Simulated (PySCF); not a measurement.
**C2H5NO (N-methylformamide): M06-2X/cc-pVDZ**

Aim: the energy change on altering one bond length of C2H5NO (N-methylformamide) at M06-2X/cc-pVDZ, from 2 runs. 

The results are computed with PySCF 2.14.0.

3 further runs of the same task are left out: 3 set aside as unsound or not needed.

## 1. Starting point

C2H5NO: 9 atoms, total charge 0, spin state singlet. As SMILES, `CNC=O`. Geometry: relaxed at PBE0-D4/def2-TZVP. This is one conformer, not always the lowest.

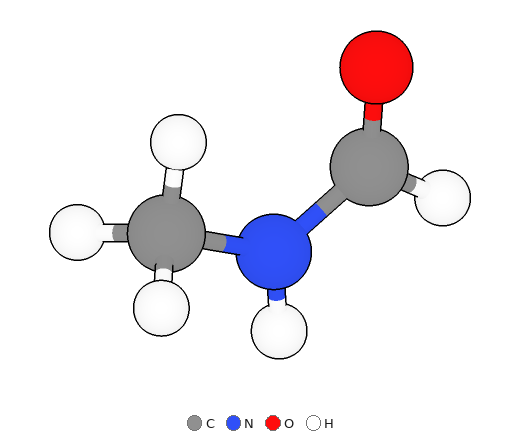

The structure, seen from a chosen angle (carbon grey, nitrogen blue, oxygen red, hydrogen white).

## 2. A single-point energy at M06-2X/cc-pVDZ

Input file run.py:

```python
from pyscf import gto, dft

mol = gto.M(
    atom=[
    ('C', (-0.320000, 0.595900, -0.882400)),
    ('N', (-0.338700, -0.404500, 0.154300)),
    ('C', (0.657300, -0.546900, 1.055200)),
    ('O', (1.660900, 0.125800, 1.103700)),
    ('H', (-0.361800, 0.139400, -1.874400)),
    ('H', (-1.155500, 1.292800, -0.777800)),
    ('H', (0.613100, 1.148900, -0.787900)),
    ('H', (-1.123200, -1.028900, 0.223800)),
    ('H', (0.456500, -1.368700, 1.768300)),
],
    charge=0,
    max_memory=1860,
    verbose=3,
    basis='cc-pvdz',
)

ks = dft.RKS(mol, xc='m06-2x')
ks.grids.level = 5
ks.conv_tol = 1e-10
ks.kernel()
if not ks.converged:
    ks = ks.newton().run(ks.mo_coeff, ks.mo_occ)

energy = ks.e_tot
print('E = %.10f Eh' % energy)
```

On the command line:

```
OMP_NUM_THREADS=1 python run.py
```

Standard output:

```text
converged SCF energy = -209.122574776322
E = -209.1225747763 Eh
```

It took 37 s on 1 thread of Arm Neoverse V1, shared host; peak memory 0.45 GiB.

## 3. The distorted shape, same level

Input file calc.py:

```python
from pyscf import gto, dft

system = gto.M(
    atom='''
C   -1.116768   0.709815  -1.603091
N   -1.135468  -0.290585  -0.566391
C    0.657300  -0.546900   1.055200
O    1.660900   0.125800   1.103700
H   -1.158568   0.253315  -2.595091
H   -1.952268   1.406715  -1.498491
H   -0.183668   1.262815  -1.508591
H   -1.919968  -0.914985  -0.496891
H    0.456500  -1.368700   1.768300
''',
    charge=0,
    spin=0,
    max_memory=1860,
    verbose=3,
    basis='cc-pvdz',
)

myscf = dft.RKS(system, xc='m06-2x')
myscf.conv_tol = 1e-10
myscf.grids.level = 5
myscf.kernel()
if not myscf.converged:
    myscf = myscf.newton().run(myscf.mo_coeff, myscf.mo_occ)

energy = myscf.e_tot
print('E(%s) = %.9f' % ('M06-2X', energy))
```

On the command line:

```
OMP_NUM_THREADS=1 python calc.py
```

Standard output:

```text
converged SCF energy = -208.926561753798
E(M06-2X) = -208.926561754
```

It took 51 s on 1 thread of Arm Neoverse V1, shared host; peak memory 0.44 GiB.

## 4. Outcome

Level: M06-2X/cc-pVDZ.

| quantity | value |
| --- | --- |
| first shape: total energy | -209.12257 Eh |
| first shape: dipole moment | 3.79 D |
| first shape: HOMO energy | -8.49 eV |
| first shape: LUMO energy | 2.29 eV |
| first shape: HOMO–LUMO gap | 10.78 eV |
| distorted shape: total energy | -208.92656 Eh |
| distorted shape: dipole moment | 2.31 D |
| distorted shape: HOMO energy | -6.32 eV |
| distorted shape: LUMO energy | -1.66 eV |
| distorted shape: HOMO–LUMO gap | 4.65 eV |
| energy change with the N2–C3 bond stretched from 1.351 to 2.431 Å | 5.334 eV |

In words: With the N2–C3 bond stretched from 1.351 to 2.431 Å the energy rises by 5.33 eV (123 kcal/mol). The first shape isn't relaxed at this level, so the change isn't measured from a minimum. A restricted reference can't describe the breaking bond well at this length. Mulliken charges (first shape) run from -0.30 on O4 to +0.21 on C3; they depend strongly on the basis. Mulliken charges (distorted shape) run from -0.43 on N2 to +0.18 on C3.
